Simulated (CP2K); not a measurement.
# PM3 run of C5H5N (SMILES N#CC1C=CC1)

What is the vertical ionisation energy of C5H5N at PM3? 

The results are computed with CP2K 2026.2.

3 further runs of the same task are left out: 2 that didn't finish, 1 set aside as unsound or not needed.

## (1) The system as given

The species is C5H5N (11 atoms), meant as a singlet with charge 0. As SMILES, `N#CC1C=CC1`. Geometry: relaxed at GFN2-xTB.

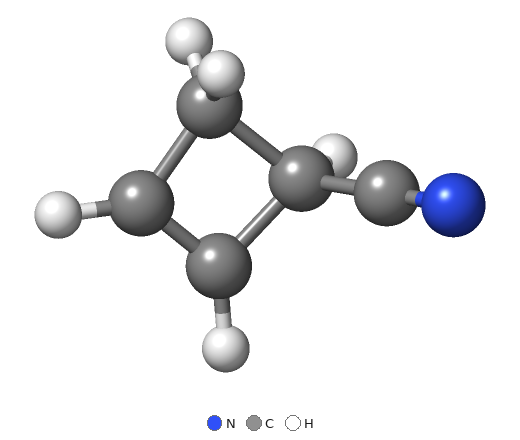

Viewed from a chosen angle; nitrogen blue, carbon grey, hydrogen white.

## (2) A single-point energy at PM3

The input, molecule.xyz:

```xyz
11

N      1.073450    -1.765890     2.040120
C      0.765950    -1.281210     1.050750
C      0.364200    -0.651720    -0.173360
C     -1.116860    -0.353000    -0.289850
C     -0.946200     0.963720    -0.319690
C      0.550970     0.899020    -0.205100
H      0.801400    -1.183780    -1.021930
H     -1.960060    -1.016780    -0.320640
H     -1.610490     1.803800    -0.399740
H      0.969990     1.322590     0.706360
H      1.107640     1.263250    -1.066930
```

The input, run.inp:

```
&GLOBAL
    PROJECT run
    RUN_TYPE ENERGY
    PRINT_LEVEL MEDIUM
&END

&FORCE_EVAL
    METHOD QS
    &DFT
        &QS
            METHOD PM3
            EPS_DEFAULT 1.0E-10
            &SE
                &COULOMB
                    CUTOFF [angstrom] 50
                    RC_RANGE [angstrom] 0
                &END
                &EXCHANGE
                    CUTOFF [angstrom] 50
                    RC_RANGE [angstrom] 0
                &END
            &END
        &END
        &POISSON
            PERIODIC NONE
            POISSON_SOLVER ANALYTIC
        &END
        &SCF
            SCF_GUESS ATOMIC
            EPS_SCF 1.0E-07
            MAX_SCF 150
            ADDED_MOS 4
            &DIAGONALIZATION
                ALGORITHM STANDARD
            &END
            &MIXING
                METHOD DIRECT_P_MIXING
                ALPHA 0.4
            &END
        &END
        &PRINT
            &MOMENTS
                PERIODIC F
                REFERENCE COM
                MAX_MOMENT 1
            &END
            &MO ON
                ENERGIES T
                OCCUPATION_NUMBERS T
                NDIGITS 6
                &EACH
                    QS_SCF 0
                &END
                ADD_LAST NUMERIC
            &END
            &HIRSHFELD OFF
            &END
        &END
    &END
    &SUBSYS
        &CELL
            ABC 11.1 11.6 11.1
            PERIODIC NONE
        &END
        &TOPOLOGY
            COORD_FILE_NAME molecule.xyz
            COORD_FILE_FORMAT XYZ
            &CENTER_COORDINATES
            &END
        &END
    &END
&END
```

Command:

```sh
$ OMP_NUM_THREADS=1 cp2k.psmp run.inp > run.out
```

The program printed:

```text
CP2K| version string:                                       CP2K version 2026.2
[...]
 GLOBAL| Method name                                                        CP2K
[...]
 GLOBAL| Run type                                                         ENERGY
[...]
                             - Atoms:                                         11
[...]
                             - Spherical basis functions:                     29
[...]
 Number of electrons:                                                         30
[...]
     1 P_Mix/Diag. 0.40E+00    0.0     0.93344625       -21.4973841548 -2.15E+01
[...]
    18 DIIS/Diag.  0.62E-07    0.0     0.00000009       -30.4688723261 -7.11E-15
  *** SCF run converged in    18 steps ***
  Core-core repulsion energy [eV]:                           2299.51646728125979
  Core Hamiltonian energy [eV]:                             -1265.23294046758156
  Two-electron integral energy [eV]:                        -3726.76741471253035
  Electronic energy [eV]:                                   -3128.61664782384696
  Total energy [eV]:                                         -829.10018054258694
  Atomic reference energy [eV]:                               832.37934672286735
  Heat of formation [kcal/mol]:                                75.61937454041045
[...]
 SE_DIPOLE| Moment [Debye]          0.84899913      -1.64724206       2.63838471
 SE_DIPOLE| Derivative [a.u.]       0.00000000       0.00000000       0.00000000
 ENERGY| Total FORCE_EVAL ( QS ) energy [hartree]            -30.468872326124789
[...]
```

It took 1.1 s on 1 thread of AMD EPYC 7R43 (Zen 3), shared host; peak memory 0.18 GiB.

## (3) The doublet cation

molecule.xyz is that of step 2.

The input, gas.inp:

```
&GLOBAL
  PROJECT gas
  RUN_TYPE ENERGY
  PRINT_LEVEL MEDIUM
&END GLOBAL

&FORCE_EVAL
  METHOD QS
  &DFT
    CHARGE 1
    MULTIPLICITY 2
    LSD T
    ! Quickstep
    &QS
      METHOD PM3
      EPS_DEFAULT 1.0E-10
      &SE
        &COULOMB
          CUTOFF [angstrom] 50
          RC_RANGE [angstrom] 0
        &END COULOMB
        &EXCHANGE
          CUTOFF [angstrom] 50
          RC_RANGE [angstrom] 0
        &END EXCHANGE
      &END SE
    &END QS
    &POISSON
      PERIODIC NONE
      POISSON_SOLVER ANALYTIC
    &END POISSON
    ! self-consistent field
    &SCF
      SCF_GUESS ATOMIC
      EPS_SCF 1.0E-07
      MAX_SCF 40
      &OT
        MINIMIZER CG
        PRECONDITIONER FULL_ALL
      &END OT
      &OUTER_SCF
        EPS_SCF 1.0E-07
        MAX_SCF 5
      &END OUTER_SCF
    &END SCF
    ! extra output
    &PRINT
      &MOMENTS
        PERIODIC F
        REFERENCE COM
        MAX_MOMENT 1
      &END MOMENTS
      &MO_CUBES
        NLUMO 5
        NHOMO -1
        WRITE_CUBE F
      &END MO_CUBES
      &HIRSHFELD OFF
      &END HIRSHFELD
    &END PRINT
  &END DFT
  &SUBSYS
    &CELL
      ABC 11.1 11.6 11.1
      PERIODIC NONE
    &END CELL
    &TOPOLOGY
      COORD_FILE_NAME molecule.xyz
      COORD_FILE_FORMAT XYZ
      &CENTER_COORDINATES
      &END CENTER_COORDINATES
    &END TOPOLOGY
  &END SUBSYS
&END FORCE_EVAL
```

Command:

```sh
$ OMP_NUM_THREADS=1 cp2k.psmp -i gas.inp -o gas.out
```

The program printed:

```text
CP2K| version string:                                       CP2K version 2026.2
[...]
 GLOBAL| Method name                                                        CP2K
[...]
 GLOBAL| Run type                                                         ENERGY
[...]
                             - Atoms:                                         11
[...]
                             - Spherical basis functions:                     29
[...]
 Number of electrons:                                                         15
[...]
     1 OT CG       0.15E+00    0.0     0.17155634       -23.1355031955 -2.31E+01
[...]
    15 OT CG       0.90E+00    0.0     0.00000008       -30.0924519826 -1.95E-11
  *** SCF run converged in    15 steps ***
  Core-core repulsion energy [eV]:                           2299.51646728125979
  Core Hamiltonian energy [eV]:                             -1233.05846037005404
  Two-electron integral energy [eV]:                        -3770.63053799130012
  Electronic energy [eV]:                                   -3118.37372936570409
  Total energy [eV]:                                         -818.85726208444430
  Atomic reference energy [eV]:                               832.37934672286735
  Heat of formation [kcal/mol]:                               311.82670429731184
[...]
 SE_DIPOLE| Moment [Debye]          4.04489649      -4.09977099       4.67448354
 SE_DIPOLE| Derivative [a.u.]       0.00000000       0.00000000       0.00000000
 *** WARNING in qs_scf_post_se.F:140 :: Printing of MO cube files not ***
 *** implemented for Semi-Empirical method.                           ***
 ENERGY| Total FORCE_EVAL ( QS ) energy [hartree]            -30.092451982634074
[...]
```

Run time: 3.6 s. Hardware: 1 thread of AMD EPYC 7R43 (Zen 3), shared host; peak memory 0.18 GiB.

## (4) What came out

At PM3:

| quantity | value |
| --- | --- |
| singlet C5H5N: total energy | -30.46887 Eh |
| singlet C5H5N: dipole moment | 3.22 D |
| singlet C5H5N: HOMO energy | -10.60 eV |
| singlet C5H5N: LUMO energy | 0.47 eV |
| singlet C5H5N: HOMO–LUMO gap | 11.06 eV |
| singlet C5H5N: heat of formation | 75.6 kcal/mol |
| doublet cation: total energy | -30.09245 Eh |
| doublet cation: heat of formation | 311.8 kcal/mol |
| vertical ionisation energy (to the doublet cation) | 10.243 eV |

The vertical ionisation energy comes to 10.24 eV (988 kJ/mol).
